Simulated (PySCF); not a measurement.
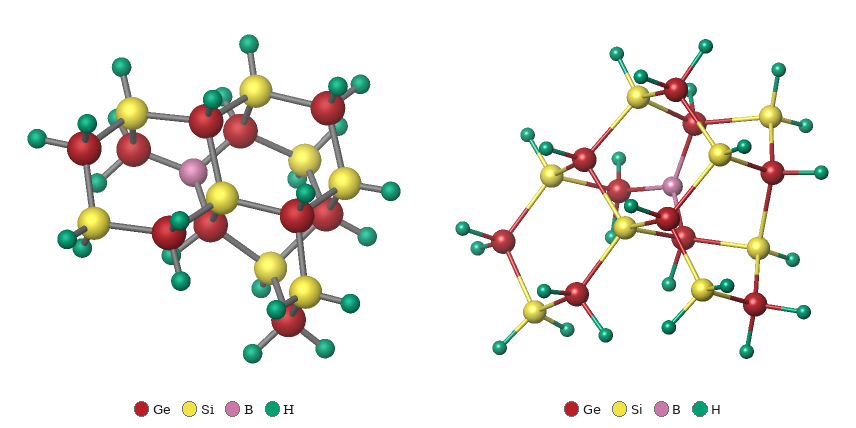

The same structure drawn twice, from different directions.

The computed structure is the end point of a GFN2-xTB optimisation. No frequency run is at hand to confirm it as a minimum.

> Count the atoms of each element.

BGe10H25Si8, 44 atoms: 1 boron, 10 germanium, 25 hydrogen and 8 silicon.

> Which point group does it belong to?

C1.

The calculation behind this (44 atoms in its input) took 5.1 min on 4 threads of Arm Neoverse N1, with a peak memory of 2.1 GiB. The host was shared, so the time is rough.
